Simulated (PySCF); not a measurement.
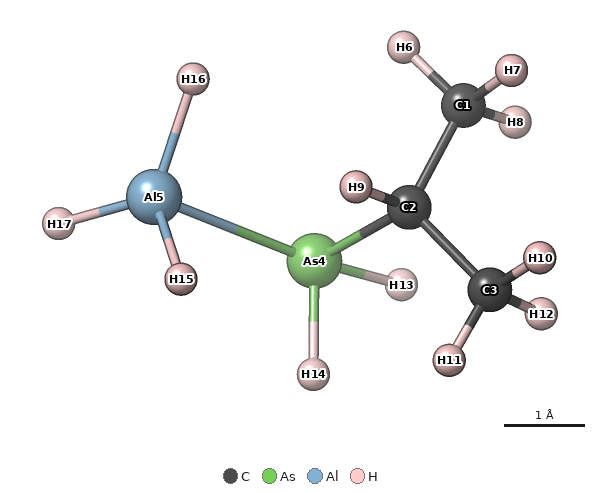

**Figure 1.** The structure as given in the input (ball-and-stick view, seen at a tilt; atoms are numbered from 1 in the order of the input). Sticks mark near contacts. Bond lengths as drawn: Al–As 2.58 Å, Al–H 1.56 to 1.58 Å, As–C 1.98 Å, As–H 1.49 to 1.51 Å, C–C 1.52 to 1.53 Å and C–H 1.09 to 1.10 Å.

## Run report: C$_{3}$H$_{12}$AlAs, excited-state calculation

The run: excited-state calculation of C$_{3}$H$_{12}$AlAs. Method and program: TDDFT PBE0/def2-SVPD, vertical, gas phase, core orbitals frozen in the response (PySCF 2.14.0).

The geometry comes from this level: GFN2-xTB.

The input
```
{"job": {"kind": "uv", "xc": "PBE0", "basis": "def2-SVPD", "nstates": 6, "ntriplets": 2}, "charge": 0, "multiplicity": 1}
C     -0.925530    -1.413311     0.692161
C     -0.509654    -0.031150     0.196727
C     -1.710365     0.792086    -0.251425
As     0.861690    -0.238579    -1.220987
Al     2.627214     0.574836     0.482093
H     -0.047691    -1.970693     1.028305
H     -1.623539    -1.336115     1.525448
H     -1.407952    -1.976754    -0.110106
H     -0.000825     0.493366     1.023010
H     -2.434254     0.892697     0.557284
H     -1.394779     1.791432    -0.555635
H     -2.206187     0.312113    -1.097497
H     -0.033907    -0.931417    -2.216390
H      0.617436     1.076851    -1.886073
H      1.947042     1.996609     0.568646
H      2.287746    -0.472852     1.602720
H      3.946557     0.452911    -0.348191
```

The first line tells a small driver script what to run in PySCF; the rest is the geometry in Å.

Launched with:
```bash
OMP_NUM_THREADS=1 python <driver script> task.json out
```

The program's output
```
coarse grid: 58888 points
cycle   1  E = -2598.7942672647  dE = -6.947e-01  |g| = 3.801e-01  |ddm| = 5.303e+00
cycle   2  E = -2598.7897951178  dE =  4.472e-03  |g| = 4.123e-01  |ddm| = 1.172e+00
cycle   3  E = -2598.8294119864  dE = -3.962e-02  |g| = 6.195e-02  |ddm| = 6.793e-01
cycle   4  E = -2598.8303873528  dE = -9.754e-04  |g| = 2.458e-02  |ddm| = 1.214e-01
cycle   5  E = -2598.8305382811  dE = -1.509e-04  |g| = 3.846e-03  |ddm| = 3.708e-02
cycle   6  E = -2598.8305421596  dE = -3.878e-06  |g| = 1.019e-03  |ddm| = 9.329e-03
final grid: 123056 points
cycle   7  E = -2598.8305408809  dE = -4.350e-07  |g| = 1.086e-03  |ddm| = 2.066e-02
cycle   8  E = -2598.8305408032  dE =  7.771e-08  |g| = 1.225e-03  |ddm| = 4.983e-03
cycle   9  E = -2598.8305412772  dE = -4.740e-07  |g| = 9.408e-05  |ddm| = 2.540e-03
cycle  10  E = -2598.8305412784  dE = -1.212e-09  |g| = 9.951e-06  |ddm| = 1.894e-04
cycle  11  E = -2598.8305412784  dE = -3.274e-11  |g| = 5.178e-06  |ddm| = 5.163e-05
```

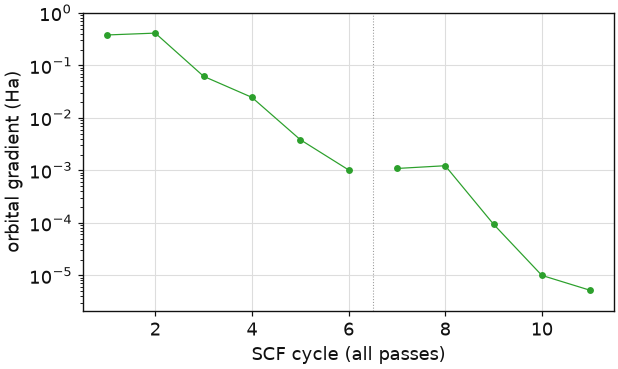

**Figure 2.** Convergence of the self-consistent field: orbital gradient against the SCF cycle. The dotted line marks the change from a coarse to the final integration grid. The first 6 cycles use a coarse grid, the final grid takes over at cycle 7, and the field converges after 11 cycles in all.

```
converged SCF energy = -2598.8305412784

Static polarisability (au): isotropic 103.221, principal 92.140 99.869 117.655

Singlet excitations
state   eV       nm        f      main configurations
  1   5.1895    238.9   0.00473   H->L 0.97
  2   5.4228    228.6   0.00767   H-1->L 0.97
  3   5.9623    207.9   0.10357   H-2->L 0.92
  4   6.4236    193.0   0.01356   H->L+1 0.94
  5   6.6950    185.2   0.01636   H-1->L+1 0.93
  6   6.8623    180.7   0.00493   H->L+2 0.75, H-3->L 0.08

Triplet excitations (Tamm-Dancoff, eV): 4.6340 5.0856
```

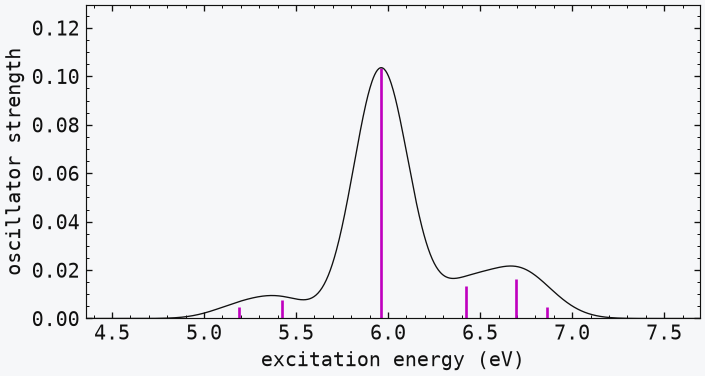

**Figure 3.** Computed excitations as sticks (degenerate states added up, dark ones marked on the axis), with a Gaussian envelope of 0.35 eV full width at half maximum, scaled to the tallest. Of the 6 states the lowest lies at 5.19 eV (f = 0.005); the strongest line is at 5.96 eV, or 208 nm (f = 0.104).

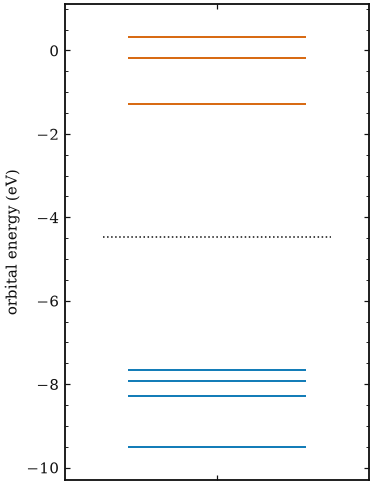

**Figure 4.** Orbital energies near the frontier; the dotted line parts filled from empty levels, and levels within 0.02 eV of each other stand side by side. Highest filled −7.66 eV, lowest empty −1.27 eV, 6.39 eV apart.

Summary

```json
{"quantity": "outcome", "value": "converged"}
{"quantity": "total energy", "value": "−2598.830541 hartree"}
{"quantity": "HOMO", "value": "−7.66 eV"}
{"quantity": "LUMO", "value": "−1.27 eV"}
{"quantity": "dipole moment", "value": "3.67 D"}
{"quantity": "mean polarisability", "value": "103.22 a.u."}
{"quantity": "lowest singlet excitation", "value": "5.19 eV"}
{"quantity": "hardware", "value": "1 CPU thread, shared host"}
{"quantity": "wall time", "value": "41 s"}
{"quantity": "peak memory", "value": "0.9 GiB"}
```

Notes

Spin–orbit coupling is left out, which matters for the heavy atoms.

Hardware used: one thread of Arm Neoverse V1. The machine was shared with other jobs.
